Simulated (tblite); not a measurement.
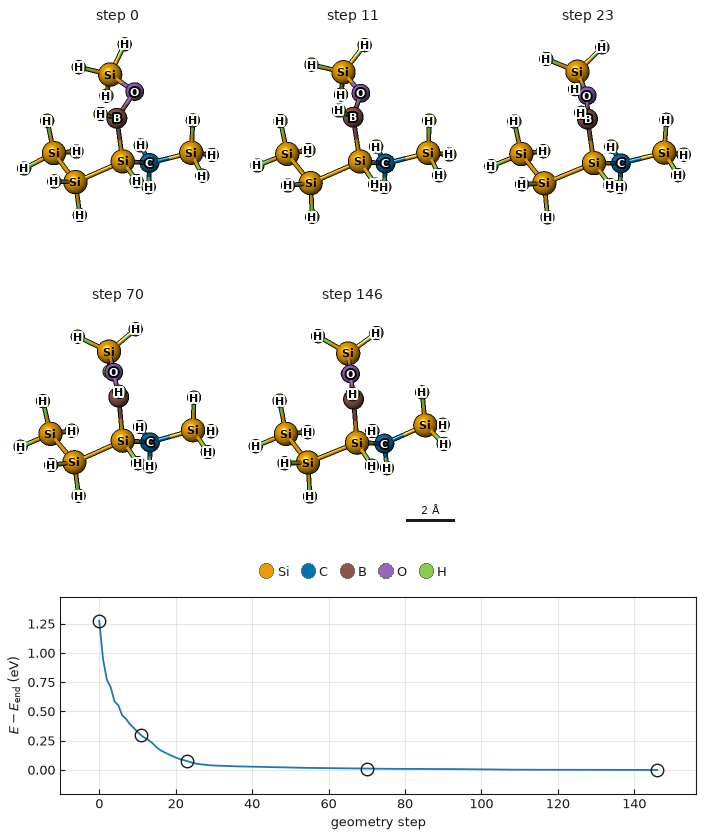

Frames of a relaxation of CH₁₅BOSi₅, marked on the history of the run. The picture is a ball-and-stick view, seen at a tilt.

Theory: GFN2-xTB geometry optimisation, gas phase in tblite. 

What happens along the run?

Answer. The largest move after the best rigid fit is that of an H atom, 0.91 Å. Largest moves by element: H 0.91 Å, O 0.82 Å, B 0.31 Å, Si 0.29 Å, C 0.16 Å. Some distances before and after: B–Si 2.555 → 2.880 Å, B–O 1.470 → 1.319 Å, Si–Si 2.231 → 2.341 Å, O–Si 1.712 → 1.612 Å. Among the angles between lasting bonds that change: B–O–Si 106.5° → 158.5°, H–Si–H 110.3° → 102.3°, O–Si–H 111.0° → 103.9°. Among other motions, groups turn about B–O by about 95°, O–Si by about 75°, B–Si by about 40°. After 146 geometry steps the energy has fallen by 1.277 eV. From step 0 to 11: the O atom moves most (0.39 Å), energy −0.981 eV. From step 11 to 23: O and H atoms move most (0.38 Å), energy −0.220 eV. From step 23 to 70: an H atom moves most (0.35 Å), energy −0.064 eV. From step 70 to 146: an H atom moves most (0.38 Å), energy −0.012 eV.

Time and hardware: the GFN2-xTB geometry optimisation behind this (23 atoms in its input) took 2.1 s on one thread of Arm Neoverse V1, with a peak memory of 0.18 GiB. The host was shared, so the time is rough.
